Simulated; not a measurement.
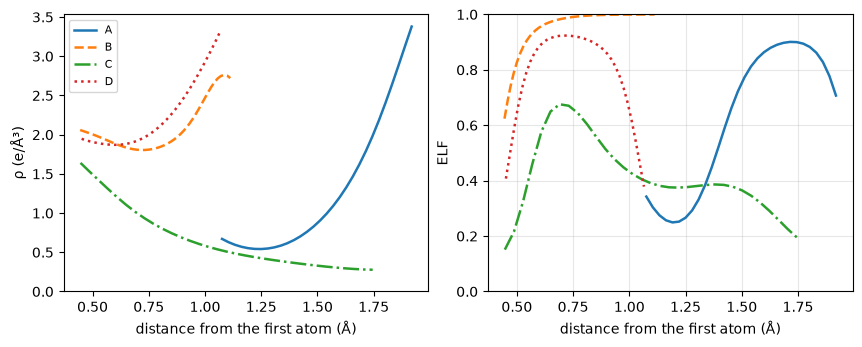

The picture shows: C6H18LaN3 (La(NMe2)3). Electron density and electron localisation function along straight lines between neighbouring atoms. The curves leave out the atomic cores.

Geometry: PBE-D4/def2-SVP; core potentials replace the inner electrons of La.

Method: RKS PBE0-D4/def2-TZVP.

Input

```
crystal:
  periodic: [false, false, false]
  atoms:
    - {symbol: La, position_ang: [0.078625, -0.005776, 0.765494]}
    - {symbol: N, position_ang: [2.259709, 0.129474, -0.031434]}
    - {symbol: C, position_ang: [3.002565, -1.107040, -0.126331]}
    - {symbol: C, position_ang: [3.025499, 1.254821, -0.514291]}
    - {symbol: H, position_ang: [3.298016, -1.370234, -1.176186]}
    - {symbol: H, position_ang: [2.401742, -1.968273, 0.254250]}
    - {symbol: H, position_ang: [3.953675, -1.098235, 0.469639]}
    - {symbol: H, position_ang: [2.439013, 2.197590, -0.445132]}
    - {symbol: H, position_ang: [3.974950, 1.416501, 0.061582]}
    - {symbol: H, position_ang: [3.332726, 1.145196, -1.587455]}
    - {symbol: N, position_ang: [-1.214163, 1.882074, 0.348702]}
    - {symbol: C, position_ang: [-0.517882, 3.145696, 0.259306]}
    - {symbol: C, position_ang: [-2.630340, 2.026897, 0.101742]}
    - {symbol: H, position_ang: [-0.600378, 3.629875, -0.749417]}
    - {symbol: H, position_ang: [0.575039, 3.018414, 0.454080]}
    - {symbol: H, position_ang: [-0.883389, 3.905720, 0.999827]}
    - {symbol: H, position_ang: [-3.150875, 1.045726, 0.165390]}
    - {symbol: H, position_ang: [-3.133046, 2.711784, 0.834693]}
    - {symbol: H, position_ang: [-2.855890, 2.444925, -0.914338]}
    - {symbol: N, position_ang: [-0.987867, -2.015506, 0.280867]}
    - {symbol: C, position_ang: [-0.461468, -3.271021, -0.201041]}
    - {symbol: C, position_ang: [-2.426596, -2.048799, 0.413837]}
    - {symbol: H, position_ang: [-0.685707, -4.131841, 0.483008]}
    - {symbol: H, position_ang: [0.644366, -3.225081, -0.312793]}
    - {symbol: H, position_ang: [-0.874064, -3.560166, -1.202879]}
    - {symbol: H, position_ang: [-2.819110, -1.071189, 0.784765]}
    - {symbol: H, position_ang: [-2.958413, -2.253216, -0.552344]}
    - {symbol: H, position_ang: [-2.786735, -2.828309, 1.136471]}
basis:
  gaussian: {orbitals: def2-TZVP, fitting: {mean_field: def2-universal-jkfit}, initial_orbitals: start.molden}
hamiltonian: {xc: pbe0, dispersion: d4}
scf: {omitted_lower_state_checks: [starts]}
output: {orbitals: {seedname: orbitals}}
```

Run with:

```sh
dft run in.yaml --threads 2 --pin off --events-out ev --progress --plain --max-ram 22528MiB --backend cuda --devices 0, --max-vram 18GiB
```

Which curve belongs to which contact (C–H, C–La, C–N and La–N)? The first atom named is at distance zero.

Answer. Curve A: La–N (2.33 Å): ρ is about 0.57 e/Å³ halfway; the ELF peaks at about 0.90 in the valence shell of N, 0.6 Å from its nucleus, and drops to about 0.25 between the two atoms; an ionic contact with no shared pair. Curve B: C–H (1.11 Å): ρ is about 1.9 e/Å³ halfway; the ELF climbs to about 1 towards the hydrogen, as it does in any bond to H; an ordinary covalent bond to hydrogen. Curve C: C–La (3.25 Å): ρ at the midpoint is about 0.3 e/Å³; the ELF is about 0.30 at the midpoint. Curve D: C–N (1.44 Å): ρ at the midpoint is about 2 e/Å³; the ELF peaks at about 0.90 between the atoms; localised, covalent bonding.

Cost: the PBE0-D4/def2-TZVP single point behind this (28 atoms in its input) needed 3 s on one NVIDIA H100 GPU, with 2 threads of AMD EPYC 7R13. The host and GPU were shared, so the time is rough. The program was a development build.
